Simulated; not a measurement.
# Heat capacity of AlInAs₂ from its phonons

AlInAs₂ in the trigonal space group P3̄m1; a = 3.839 Å and c = 6.418 Å. The phonons behind the curve were computed with PBEsol by density-functional perturbation theory on 3 × 3 × 2 wavevectors, at the computed lattice constants.

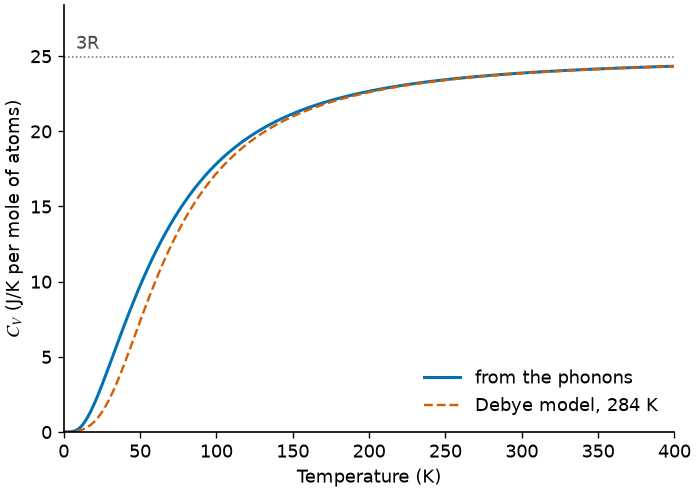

At 300 K the heat capacity is 23.9 J/K per mole of atoms, 96 % of the classical 3R = 24.9. Half of 3R is reached at 63 K and 90 % at 190 K. The highest phonon frequency is 254 cm⁻¹, which corresponds to 366 K: far below that temperature the stiffest modes are hardly excited. The dashed line is a Debye model with 284 K, taken from the second moment of the spectrum. It departs most near 40 K, where it is 2.6 J/K lower than the sum over the computed modes. The calculation is harmonic and at constant volume, so a measured heat capacity at constant pressure lies somewhat higher at high temperature.

The structure was drawn up for calculations; no measured crystal of this kind stands behind it.

Measured cost: 16 min on 4 threads of Arm Neoverse V1, shared host (DFPT phonons, PBEsol, AlInAs2, 4 atoms, k-mesh 12×12×6, cutoff 420 eV, q-mesh 3×3×2).
